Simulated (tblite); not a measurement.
**Run report: C5H8Si (charge +1), geometry relaxation (part 1 of 2)**

The run: geometry relaxation of C5H8Si, charge +1, multiplicity 2. Method and program: GFN2-xTB geometry optimisation, gas phase (tblite 0.8.0).

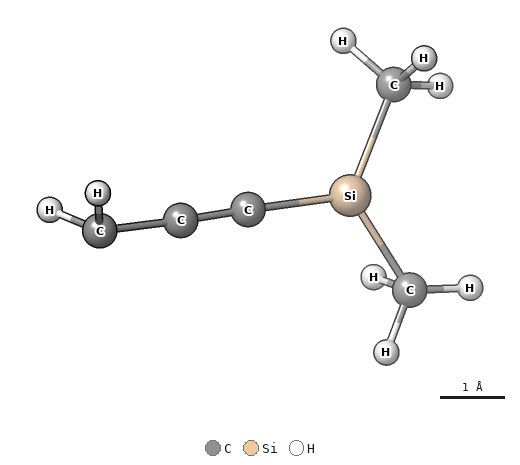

The starting structure (ball-and-stick view, seen at a tilt). Bond lengths as drawn: C–C 1.19 to 1.45 Å, C–H 1.06 to 1.10 Å and C–Si 1.82 to 1.90 Å.

The input
```
{"job": {"kind": "relax", "xc": "GFN2-xTB", "basis": "xTB"}, "charge": 1, "multiplicity": 2}
C      3.748700    -0.008400    -0.232100
C      2.336600     0.115500     0.057100
C      1.181100     0.198300     0.340800
Si    -0.601400     0.341400     0.716500
C     -1.483100    -1.009800     1.728700
C     -1.479600     1.825200     0.142100
H     -1.619600     1.140500    -0.648500
H      3.903600    -0.811300    -0.925800
H      4.307800    -0.216800     0.680600
H     -1.129400    -2.003200     1.458300
H     -2.563200    -0.986300     1.538000
H     -1.325000    -0.885100     2.787300
H     -0.981700     2.600600    -0.400500
H     -2.508200     2.002600     0.338000
```

The first line tells a small driver script what to run in tblite; the rest is the geometry in Å.

Launch command:
```bash
OMP_NUM_THREADS=1 python <driver script> task.json out
```

The program's output
```
step      E/eV     max force
  0    -432.38882    6.388
  1    -432.62121    6.991
  2    -433.19763    2.567
  3    -433.54237    3.546
  4    -433.77707    2.435
  5    -433.96151    1.107
  6    -434.01627    0.778
  7    -434.07350    0.764
  8    -434.10729    0.785
  9    -434.17029    0.728
 10    -434.19654    0.342
 11    -434.20455    0.199
 12    -434.20926    0.164
 13    -434.21536    0.265
 14    -434.22136    0.245
 15    -434.22644    0.189
 16    -434.23109    0.223
 17    -434.23634    0.288
 18    -434.24200    0.270
 19    -434.24622    0.134
 20    -434.24821    0.092
 21    -434.24930    0.093
 22    -434.25035    0.100
 23    -434.25127    0.083
 24    -434.25202    0.067
 25    -434.25275    0.076
 26    -434.25361    0.106
 27    -434.25449    0.090
 28    -434.25514    0.061
 29    -434.25555    0.050
 30    -434.25597    0.064
 31    -434.25666    0.090
 32    -434.25764    0.097
 33    -434.25875    0.088
 34    -434.25983    0.081
 35    -434.26110    0.093
 36    -434.26254    0.122
 37    -434.26390    0.124
 38    -434.26507    0.092
 39    -434.26596    0.065
 40    -434.26658    0.061
 41    -434.26709    0.062
 42    -434.26768    0.073
 43    -434.26842    0.075
 44    -434.26922    0.115
 45    -434.26977    0.097
 46    -434.27047    0.059
 47    -434.27090    0.048
 48    -434.27129    0.044
 49    -434.27189    0.059
 50    -434.27260    0.080
 51    -434.27328    0.097
 52    -434.27422    0.109
 53    -434.27546    0.109
 54    -434.27735    0.107
 55    -434.27910    0.110
 56    -434.27934    0.214
 57    -434.28121    0.093
 58    -434.28195    0.076
 59    -434.28299    0.084
 60    -434.28469    0.114
 61    -434.28669    0.157
 62    -434.28951    0.189
 63    -434.29332    0.200
 64    -434.29678    0.350
 65    -434.28937    0.718
 66    -434.29693    0.690
 67    -434.30242    0.165
 68    -434.30621    0.093
 69    -434.30733    0.116
 70    -434.30792    0.131
 71    -434.30849    0.088
 72    -434.30887    0.054
 73    -434.30928    0.090
 74    -434.30984    0.104
 75    -434.31027    0.070
 76    -434.31055    0.039
 77    -434.31071    0.043
 78    -434.31086    0.062
 79    -434.31110    0.076
 80    -434.31146    0.066
 81    -434.31183    0.073
 82    -434.31222    0.047
 83    -434.31257    0.068
 84    -434.31305    0.062
 85    -434.31365    0.057
 86    -434.31413    0.057
 87    -434.31412    0.083
 88    -434.31436    0.070
 89    -434.31445    0.027
 90    -434.31448    0.013
 91    -434.31453    0.027
 92    -434.31458    0.026
 93    -434.31465    0.008
```

Trajectory as extended XYZ (Å, eV, eV/Å), 34 of the 94 frames kept, from step=0 to step=93
```
14
Properties=species:S:1:pos:R:3:forces:R:3 step=0 energy=-432.38882
C     3.7487   -0.0084   -0.2321   -3.4120  -1.4430   1.7850
C     2.3366    0.1155    0.0571    6.2330  -0.2010  -1.3820
C     1.1811    0.1983    0.3408   -3.8090   0.3870   0.6930
Si   -0.6014    0.3414    0.7165    1.4590  -1.0360   2.3730
C    -1.4831   -1.0098    1.7287   -0.0750   0.2660  -0.8210
C    -1.4796    1.8252    0.1421   -0.0270  -0.0580  -0.5090
H    -1.6196    1.1405   -0.6485   -1.0450  -0.8050  -2.9260
H     3.9036   -0.8113   -0.9258    0.3460   0.3700  -0.8520
H     4.3078   -0.2168    0.6806    0.2170   0.8560  -0.2590
H    -1.1294   -2.0032    1.4583    0.0480  -0.0490   0.0020
H    -2.5632   -0.9863    1.5380    0.1800   0.0130   0.1000
H    -1.3250   -0.8851    2.7873    0.0630   0.1070   0.2810
H    -0.9817    2.6006   -0.4005    0.4200   0.8900   0.4800
H    -2.5082    2.0026    0.3380   -0.5970   0.7050   1.0360
14
Properties=species:S:1:pos:R:3:forces:R:3 step=3 energy=-433.54237
C     3.6651   -0.1149   -0.1678   -0.2660  -0.9050   0.2460
C     2.3655    0.1253    0.0560    2.9750  -0.3740  -0.4990
C     1.1943    0.2077    0.3272   -3.4160   0.4410   0.8440
Si   -0.5467    0.3307    0.8224    0.3450   0.7090   0.1970
C    -1.4858   -1.0107    1.7179    0.1240  -0.0680   0.2800
C    -1.4918    1.7798    0.0837   -0.2640  -0.6010  -0.9650
H    -1.6723    1.1261   -0.7791   -0.5260   0.3790  -0.8910
H     3.9240   -0.7791   -0.9681    0.1890   0.2660  -0.5220
H     4.3270   -0.1667    0.6716    0.3220   0.4910   0.1600
H    -1.1276   -2.0044    1.4576    0.0290  -0.0730  -0.0210
H    -2.5591   -0.9838    1.5403   -0.0230   0.0890  -0.0550
H    -1.3253   -0.8826    2.7886   -0.0890  -0.1120   0.0860
H    -0.9635    2.6385   -0.3635   -0.1250  -0.3000   0.7380
H    -2.5174    2.0375    0.3937    0.7260   0.0580   0.4040
14
Properties=species:S:1:pos:R:3:forces:R:3 step=6 energy=-434.01627
C     3.6400   -0.2578   -0.1163    0.1960   0.0700  -0.0480
C     2.3795    0.1116    0.0741   -0.5320  -0.4140   0.3340
C     1.1653    0.2377    0.3349    0.5880   0.1730   0.1290
Si   -0.5350    0.3828    0.8907   -0.4830  -0.0040  -0.6100
C    -1.4783   -1.0130    1.7349    0.0820   0.1850   0.0890
C    -1.5204    1.7164   -0.0130   -0.0010   0.0390   0.0510
H    -1.7485    1.1553   -0.9260   -0.2680   0.4910  -0.1110
H     3.9542   -0.7338   -1.0309    0.0560   0.1020   0.0200
H     4.3635   -0.0981    0.6704    0.0180   0.0110  -0.1560
H    -1.1235   -2.0070    1.4556    0.0500   0.1550   0.0060
H    -2.5537   -0.9738    1.5369    0.1540   0.0820  -0.0170
H    -1.3345   -0.8944    2.8032   -0.1010  -0.2160   0.3050
H    -0.9655    2.6244   -0.2852   -0.0290  -0.3800   0.0760
H    -2.4568    2.0528    0.4511    0.2690  -0.2940  -0.0680
14
Properties=species:S:1:pos:R:3:forces:R:3 step=8 energy=-434.10729
C     3.6426   -0.2812   -0.1093    0.0810   0.2060  -0.1030
C     2.3760    0.0722    0.0969   -0.4230  -0.3060   0.2490
C     1.1694    0.2599    0.3553    0.2940   0.0650   0.1640
Si   -0.5624    0.3939    0.8582    0.3720  -0.6660  -0.1870
C    -1.4696   -1.0006    1.7483    0.0100   0.0470   0.1150
C    -1.5283    1.7030   -0.0357   -0.0320  -0.1200  -0.1310
H    -1.7869    1.2014   -0.9676   -0.2490   0.3250  -0.1780
H     3.9653   -0.7168   -1.0451   -0.0180   0.0890   0.1590
H     4.3751   -0.0818    0.6610   -0.0090  -0.0760  -0.1500
H    -1.1185   -1.9954    1.4557    0.0620   0.2330   0.0300
H    -2.5417   -0.9649    1.5348    0.0770   0.0580   0.0390
H    -1.3445   -0.9136    2.8282   -0.0370  -0.0860   0.0080
H    -0.9671    2.5932   -0.2608    0.3360   0.2760  -0.1930
H    -2.4229    2.0341    0.4607   -0.4650  -0.0450   0.1790
14
Properties=species:S:1:pos:R:3:forces:R:3 step=11 energy=-434.20455
C     3.6440   -0.2751   -0.1113    0.0170   0.0530   0.0160
C     2.3646   -0.0118    0.1417    0.1970   0.0020  -0.0260
C     1.1888    0.2899    0.4015   -0.0750  -0.1420   0.0800
Si   -0.5665    0.3438    0.7950    0.0310   0.0250   0.0600
C    -1.4605   -0.9847    1.7747   -0.0680  -0.1130  -0.0620
C    -1.5407    1.6884   -0.0674   -0.0030   0.0280  -0.0050
H    -1.8582    1.2929   -1.0308   -0.1120   0.1410  -0.0680
H     3.9743   -0.6911   -1.0465   -0.0480   0.0010  -0.0480
H     4.3894   -0.0735    0.6376    0.0830  -0.0160   0.0530
H    -1.1040   -1.9629    1.4598    0.0580  -0.1380   0.0450
H    -2.5233   -0.9474    1.5378   -0.1270   0.0160   0.0780
H    -1.3577   -0.9413    2.8584    0.0870   0.1480  -0.0760
H    -0.9386    2.5755   -0.2535    0.0210   0.0300  -0.0480
H    -2.4250    2.0007    0.4837   -0.0610  -0.0380   0.0000
14
Properties=species:S:1:pos:R:3:forces:R:3 step=14 energy=-434.22136
C     3.6550   -0.2632   -0.1120    0.0350  -0.0450   0.0350
C     2.3750   -0.0182    0.1479   -0.1050   0.1030   0.0730
C     1.1943    0.2673    0.4173    0.1210  -0.1590   0.0230
Si   -0.5642    0.3362    0.7929   -0.1940   0.0720  -0.1320
C    -1.4691   -0.9984    1.7678    0.0490   0.0860  -0.0720
C    -1.5433    1.6932   -0.0709   -0.0210  -0.0060  -0.0310
H    -1.8814    1.3261   -1.0426    0.0090   0.0490   0.0530
H     3.9668   -0.6876   -1.0500    0.0190   0.0300  -0.0450
H     4.4024   -0.0780    0.6405    0.0660  -0.0020  -0.0080
H    -1.0956   -1.9786    1.4686   -0.1030  -0.0240   0.0590
H    -2.5390   -0.9449    1.5513    0.0440  -0.0930   0.0470
H    -1.3451   -0.9208    2.8475    0.0440   0.0580  -0.0460
H    -0.9323    2.5793   -0.2625   -0.1150  -0.0750   0.0750
H    -2.4367    1.9909    0.4846    0.1510   0.0050  -0.0310
14
Properties=species:S:1:pos:R:3:forces:R:3 step=17 energy=-434.23634
C     3.6672   -0.2636   -0.1058   -0.0830  -0.0060   0.0300
C     2.3844   -0.0204    0.1667    0.0990   0.0020   0.0180
C     1.1986    0.2274    0.4446   -0.1830  -0.0670   0.0300
Si   -0.5788    0.3330    0.7664    0.1710  -0.1780  -0.1480
C    -1.4699   -0.9998    1.7566    0.0260   0.0480   0.0310
C    -1.5515    1.6924   -0.0868   -0.0050  -0.0110  -0.0140
H    -1.9136    1.3738   -1.0619    0.0250  -0.0970  -0.0460
H     3.9634   -0.6733   -1.0599   -0.0020   0.0820   0.0880
H     4.4268   -0.0793    0.6386   -0.0150  -0.0290  -0.0810
H    -1.1017   -1.9927    1.4858   -0.1090   0.0910   0.0140
H    -2.5461   -0.9546    1.5710    0.0680  -0.0880  -0.0090
H    -1.3272   -0.8945    2.8325    0.0480   0.0450  -0.0360
H    -0.9381    2.5735   -0.2561    0.0180   0.1200   0.0300
H    -2.4269    1.9814    0.4888   -0.0580   0.0870   0.0920
14
Properties=species:S:1:pos:R:3:forces:R:3 step=20 energy=-434.24821
C     3.6696   -0.2598   -0.0973    0.0160   0.0090   0.0200
C     2.3917   -0.0166    0.1852   -0.0110  -0.0750   0.0030
C     1.1964    0.1803    0.4642   -0.0170  -0.0150  -0.0660
Si   -0.5824    0.3122    0.7251   -0.0380  -0.0270  -0.0180
C    -1.4679   -0.9944    1.7475   -0.0330  -0.0430   0.0410
C    -1.5571    1.6947   -0.0955    0.0020   0.0320   0.0100
H    -1.9303    1.3963   -1.0736    0.0190  -0.0660  -0.0230
H     3.9595   -0.6539   -1.0576   -0.0150   0.0520  -0.0010
H     4.4451   -0.0864    0.6293    0.0090   0.0050   0.0190
H    -1.1208   -1.9967    1.5017    0.0430  -0.0240  -0.0350
H    -2.5451   -0.9745    1.5860   -0.0440   0.0450  -0.0390
H    -1.3041   -0.8637    2.8154    0.0530   0.0660   0.0350
H    -0.9446    2.5819   -0.2488    0.0210   0.0370   0.0110
H    -2.4235    1.9840    0.4989   -0.0040   0.0030   0.0430
14
Properties=species:S:1:pos:R:3:forces:R:3 step=23 energy=-434.25127
C     3.6705   -0.2572   -0.0934    0.0030  -0.0020   0.0120
C     2.3911   -0.0227    0.1874   -0.0620  -0.0500   0.0220
C     1.1921    0.1690    0.4561    0.0240  -0.0230  -0.0710
Si   -0.5862    0.3051    0.7173   -0.0480   0.0270   0.0150
C    -1.4710   -0.9976    1.7493    0.0130   0.0250  -0.0320
C    -1.5572    1.6991   -0.0943    0.0060  -0.0180  -0.0010
H    -1.9261    1.3875   -1.0732    0.0150   0.0310   0.0510
H     3.9569   -0.6445   -1.0566    0.0110   0.0390  -0.0320
H     4.4481   -0.0878    0.6310    0.0070   0.0130   0.0370
H    -1.1207   -1.9995    1.5006    0.0050   0.0060   0.0240
H    -2.5492   -0.9737    1.5838    0.0160   0.0190   0.0250
H    -1.2936   -0.8501    2.8146   -0.0090   0.0000  -0.0270
H    -0.9444    2.5890   -0.2469   -0.0250  -0.0460   0.0060
H    -2.4238    1.9867    0.5047    0.0450  -0.0210  -0.0280
14
Properties=species:S:1:pos:R:3:forces:R:3 step=25 energy=-434.25275
C     3.6717   -0.2574   -0.0896   -0.0230  -0.0010   0.0040
C     2.3890   -0.0335    0.1919    0.0130  -0.0290  -0.0010
C     1.1882    0.1611    0.4489   -0.0330  -0.0270  -0.0510
Si   -0.5917    0.3024    0.7111    0.0740  -0.0030   0.0170
C    -1.4716   -0.9975    1.7491    0.0190   0.0280  -0.0280
C    -1.5577    1.6992   -0.0960    0.0210  -0.0310   0.0240
H    -1.9268    1.3894   -1.0737   -0.0110   0.0370   0.0110
H     3.9566   -0.6339   -1.0591    0.0100   0.0470   0.0150
H     4.4517   -0.0867    0.6339   -0.0400  -0.0030   0.0060
H    -1.1199   -2.0002    1.5023   -0.0160   0.0270   0.0380
H    -2.5502   -0.9712    1.5850    0.0250  -0.0020   0.0430
H    -1.2881   -0.8423    2.8130   -0.0290  -0.0210  -0.0460
H    -0.9455    2.5886   -0.2437    0.0080  -0.0140  -0.0160
H    -2.4194    1.9853    0.5076   -0.0180  -0.0070  -0.0160
14
Properties=species:S:1:pos:R:3:forces:R:3 step=28 energy=-434.25514
C     3.6721   -0.2562   -0.0827    0.0100  -0.0130  -0.0110
C     2.3868   -0.0553    0.2003    0.0420   0.0220  -0.0390
C     1.1813    0.1391    0.4305   -0.0020  -0.0310  -0.0150
Si   -0.5930    0.2959    0.6999    0.0340  -0.0020  -0.0140
C    -1.4707   -0.9941    1.7445   -0.0050  -0.0060   0.0300
C    -1.5562    1.6971   -0.0958   -0.0080   0.0200   0.0020
H    -1.9312    1.4001   -1.0739   -0.0150  -0.0020  -0.0260
H     3.9573   -0.6081   -1.0613    0.0280   0.0310   0.0110
H     4.4531   -0.0864    0.6399   -0.0500  -0.0150   0.0140
H    -1.1211   -1.9995    1.5114   -0.0120  -0.0050   0.0030
H    -2.5500   -0.9682    1.5941   -0.0090  -0.0040   0.0050
H    -1.2807   -0.8288    2.8039   -0.0120  -0.0080   0.0330
H    -0.9456    2.5867   -0.2412    0.0380   0.0120  -0.0070
H    -2.4157    1.9812    0.5108   -0.0380   0.0000   0.0130
14
Properties=species:S:1:pos:R:3:forces:R:3 step=31 energy=-434.25666
C     3.6737   -0.2572   -0.0806    0.0220   0.0100  -0.0150
C     2.3883   -0.0628    0.1971   -0.0500   0.0250  -0.0390
C     1.1787    0.1208    0.4130    0.0200  -0.0160   0.0060
Si   -0.5903    0.2928    0.6943   -0.0900  -0.0040  -0.0070
C    -1.4708   -0.9925    1.7458   -0.0010   0.0080   0.0180
C    -1.5562    1.6990   -0.0941   -0.0140   0.0050  -0.0250
H    -1.9327    1.4028   -1.0740    0.0070   0.0140   0.0210
H     3.9639   -0.5885   -1.0623    0.0660  -0.0030  -0.0540
H     4.4453   -0.0889    0.6486    0.0280  -0.0170   0.0610
H    -1.1240   -1.9998    1.5172   -0.0080  -0.0020  -0.0010
H    -2.5510   -0.9666    1.6001    0.0040   0.0060  -0.0090
H    -1.2789   -0.8228    2.8038   -0.0030  -0.0060   0.0450
H    -0.9407    2.5872   -0.2413   -0.0210  -0.0220   0.0160
H    -2.4189    1.9797    0.5130    0.0390   0.0010  -0.0170
14
Properties=species:S:1:pos:R:3:forces:R:3 step=34 energy=-434.25983
C     3.6803   -0.2590   -0.0800   -0.0340   0.0720  -0.0080
C     2.3870   -0.0775    0.1787   -0.0320  -0.0120  -0.0650
C     1.1706    0.0811    0.3753   -0.0470   0.0210   0.0370
Si   -0.5955    0.2845    0.6792    0.0020  -0.0560   0.0410
C    -1.4706   -0.9865    1.7565   -0.0130  -0.0080  -0.0050
C    -1.5580    1.7022   -0.0954    0.0350  -0.0730  -0.0020
H    -1.9368    1.4124   -1.0751   -0.0030   0.0230  -0.0160
H     3.9946   -0.5418   -1.0715    0.0620   0.0070   0.0340
H     4.4278   -0.0986    0.6781    0.0170  -0.0600  -0.0120
H    -1.1321   -1.9976    1.5292    0.0100   0.0140   0.0170
H    -2.5510   -0.9606    1.6106   -0.0010   0.0220   0.0050
H    -1.2791   -0.8152    2.8157    0.0110   0.0100  -0.0300
H    -0.9314    2.5832   -0.2371   -0.0620   0.0040   0.0190
H    -2.4193    1.9768    0.5163    0.0540   0.0370  -0.0170
14
Properties=species:S:1:pos:R:3:forces:R:3 step=37 energy=-434.26390
C     3.6830   -0.2467   -0.0838   -0.0290   0.0110  -0.0100
C     2.3800   -0.0867    0.1507    0.0430  -0.0140  -0.0160
C     1.1615    0.0510    0.3546    0.0030   0.0330   0.0070
Si   -0.6024    0.2690    0.6699    0.0890   0.0140   0.0040
C    -1.4730   -0.9833    1.7663   -0.0200  -0.0300  -0.0040
C    -1.5556    1.6960   -0.0973    0.0020  -0.0020  -0.0010
H    -1.9414    1.4257   -1.0783   -0.0010  -0.0290  -0.0530
H     4.0327   -0.5042   -1.0731   -0.0040   0.0520   0.0960
H     4.4146   -0.1195    0.7008   -0.0860  -0.0450  -0.0770
H    -1.1383   -1.9952    1.5422    0.0100  -0.0330   0.0230
H    -2.5523   -0.9533    1.6203   -0.0410   0.0100   0.0220
H    -1.2781   -0.8083    2.8241    0.0130   0.0250  -0.0350
H    -0.9328    2.5794   -0.2312    0.0250   0.0080   0.0070
H    -2.4115    1.9794    0.5154   -0.0040  -0.0010   0.0360
14
Properties=species:S:1:pos:R:3:forces:R:3 step=39 energy=-434.26596
C     3.6827   -0.2387   -0.0844    0.0030  -0.0290  -0.0250
C     2.3764   -0.0985    0.1336   -0.0160   0.0080   0.0160
C     1.1553    0.0254    0.3314    0.0490   0.0420   0.0100
Si   -0.6016    0.2590    0.6630   -0.0190   0.0350  -0.0240
C    -1.4760   -0.9825    1.7702    0.0030   0.0000  -0.0220
C    -1.5534    1.6929   -0.0974   -0.0160   0.0310  -0.0170
H    -1.9424    1.4309   -1.0811    0.0200  -0.0280   0.0010
H     4.0566   -0.4681   -1.0693   -0.0040   0.0420   0.0130
H     4.3996   -0.1353    0.7143   -0.0460  -0.0220  -0.0080
H    -1.1423   -1.9968    1.5544   -0.0150  -0.0300   0.0210
H    -2.5564   -0.9471    1.6304   -0.0120  -0.0050   0.0150
H    -1.2737   -0.7966    2.8240    0.0080   0.0180  -0.0060
H    -0.9313    2.5783   -0.2269    0.0370  -0.0220   0.0020
H    -2.4070    1.9804    0.5183    0.0090  -0.0380   0.0240
14
Properties=species:S:1:pos:R:3:forces:R:3 step=42 energy=-434.26768
C     3.6821   -0.2353   -0.0864   -0.0050  -0.0140   0.0150
C     2.3717   -0.1160    0.1137   -0.0090   0.0180  -0.0090
C     1.1483   -0.0033    0.2997   -0.0300   0.0550   0.0370
Si   -0.6036    0.2492    0.6481   -0.0290  -0.0300   0.0040
C    -1.4777   -0.9790    1.7740    0.0030   0.0000  -0.0030
C    -1.5522    1.6921   -0.0996    0.0210  -0.0160   0.0070
H    -1.9419    1.4349   -1.0846    0.0070   0.0050   0.0170
H     4.0882   -0.4114   -1.0668   -0.0060   0.0210  -0.0660
H     4.3741   -0.1573    0.7344    0.0150  -0.0300   0.0430
H    -1.1513   -1.9995    1.5731   -0.0190   0.0060   0.0060
H    -2.5602   -0.9398    1.6452    0.0200  -0.0040  -0.0040
H    -1.2680   -0.7802    2.8247    0.0140   0.0220  -0.0220
H    -0.9228    2.5733   -0.2207    0.0160  -0.0070  -0.0170
H    -2.4003    1.9757    0.5256    0.0020  -0.0270  -0.0100
14
Properties=species:S:1:pos:R:3:forces:R:3 step=45 energy=-434.26977
C     3.6791   -0.2333   -0.0919    0.0260   0.0000  -0.0100
C     2.3645   -0.1208    0.0919    0.0240   0.0290   0.0080
C     1.1442   -0.0036    0.2960    0.0060   0.0190  -0.0160
Si   -0.6116    0.2359    0.6336    0.0570  -0.0580   0.0170
C    -1.4803   -0.9790    1.7746   -0.0120  -0.0130   0.0460
C    -1.5479    1.6878   -0.1047    0.0250  -0.0380   0.0250
H    -1.9411    1.4400   -1.0900   -0.0140   0.0240   0.0070
H     4.1169   -0.3550   -1.0704   -0.0840   0.0310   0.0380
H     4.3483   -0.1942    0.7529   -0.0020  -0.0470  -0.0110
H    -1.1648   -2.0069    1.5951    0.0000   0.0220  -0.0200
H    -2.5637   -0.9354    1.6597   -0.0010  -0.0020  -0.0200
H    -1.2580   -0.7585    2.8183    0.0110   0.0080   0.0000
H    -0.9098    2.5639   -0.2174   -0.0150  -0.0010  -0.0180
H    -2.3894    1.9622    0.5328   -0.0200   0.0260  -0.0460
```

Run time: the GFN2-xTB geometry optimisation behind this (14 atoms in its input) took 0.43 s of wall time on one thread of Arm Neoverse V2. The host was shared with other jobs.
